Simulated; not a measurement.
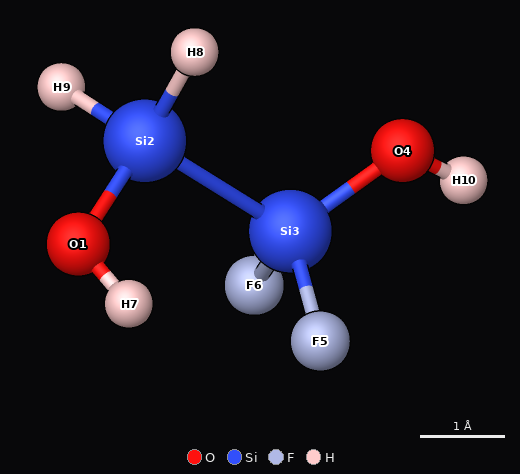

This is the input geometry for a relaxation of Si2H4O2F2. A ball-and-stick model, seen at a tilt.

The start comes from PBE-D4/def2-SVP.

Method: RKS PBE0-D4/def2-TZVP.

Input
```yaml
crystal:
  periodic: [false, false, false]
  atoms:
    - {symbol: O, position_ang: [-0.899934, -1.749957, 1.307032]}
    - {symbol: Si, position_ang: [0.515608, -1.089249, 0.670006]}
    - {symbol: Si, position_ang: [-0.152913, 0.919999, -0.328954]}
    - {symbol: O, position_ang: [0.764992, 1.323563, -1.647170]}
    - {symbol: F, position_ang: [-1.717140, 0.657307, -0.765821]}
    - {symbol: F, position_ang: [-0.236329, 2.196590, 0.689355]}
    - {symbol: H, position_ang: [-1.689720, -1.548683, 0.771307]}
    - {symbol: H, position_ang: [1.168434, -1.958802, -0.374233]}
    - {symbol: H, position_ang: [1.475084, -0.880747, 1.801766]}
    - {symbol: H, position_ang: [0.597219, 2.190478, -2.059989]}
basis:
  gaussian: {orbitals: def2-TZVP}
hamiltonian: {xc: pbe0, dispersion: d4}
relax: {f_tol: 0.005, max_steps: 150}
```

> Predict the outcome.

The atom that moves furthest after the best rigid fit is H7 (0.42 Å). Largest moves by element: H 0.42 Å, F 0.32 Å, O 0.24 Å, Si 0.10 Å. Some distances before and after: Si3–F5 1.645 → 1.597 Å, Si3–F6 1.635 → 1.593 Å, O1–Si2 1.687 → 1.649 Å, Si3–O4 1.656 → 1.622 Å. Among the angles between lasting bonds that change: O1–Si2–Si3 104.9° → 110.5°, Si2–Si3–F5 104.3° → 109.4°, Si2–O1–H7 113.0° → 117.9°. Among other motions, groups turn about O1–Si2 by about 20°. After 15 geometry steps the energy has fallen by 3.24 kcal/mol. Largest force component: 1.3 eV/Å at the start, 0.0028 eV/Å at the end. The run took about 4 core-minutes on a shared host.

Final geometry:

```xyz
10

O    -0.7975   -1.6916    1.5119
Si    0.4395   -1.0593    0.6234
Si   -0.2202    0.9444   -0.3935
O     0.8754    1.3865   -1.5043
F    -1.6533    0.7498   -1.0706
F    -0.4406    2.1314    0.6456
H    -1.6372   -1.8366    1.0732
H     0.8936   -1.9855   -0.4507
H     1.5530   -0.8171    1.5695
H     0.8127    2.2384   -1.9411
```

After the run, drawn alike:

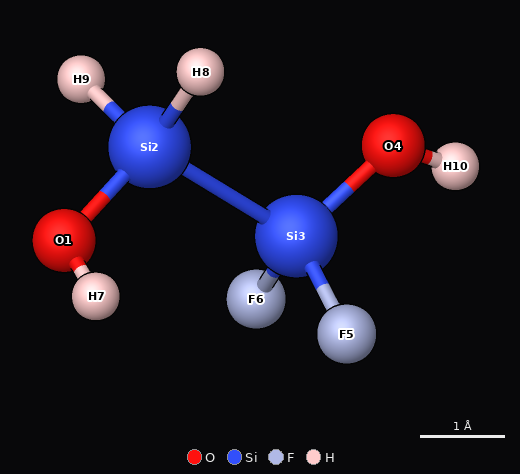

Hardware used: 4 threads of Arm Neoverse V2. The machine was shared with other jobs. The program was a development build.
